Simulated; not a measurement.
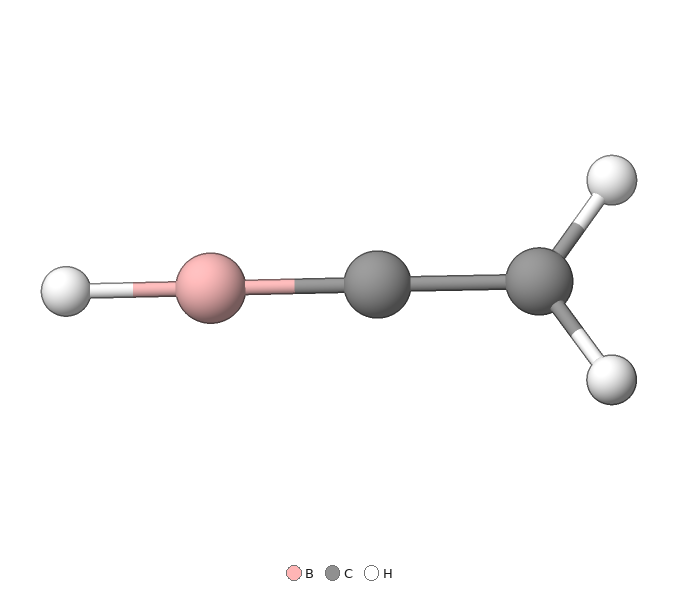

The geometry was computed by an optimisation with PBE-D4/def2-SVP. No frequency run is at hand to confirm it as a minimum. Method: RKS PBE-D4/def2-SVP.

Estimate the dipole moment.

0.77 D.

Cost: the run behind this (6 atoms in its input) took 1.9 s (wall time) on 2 threads of Intel Xeon Gold 6455B. The host was shared, and the program was a development build.
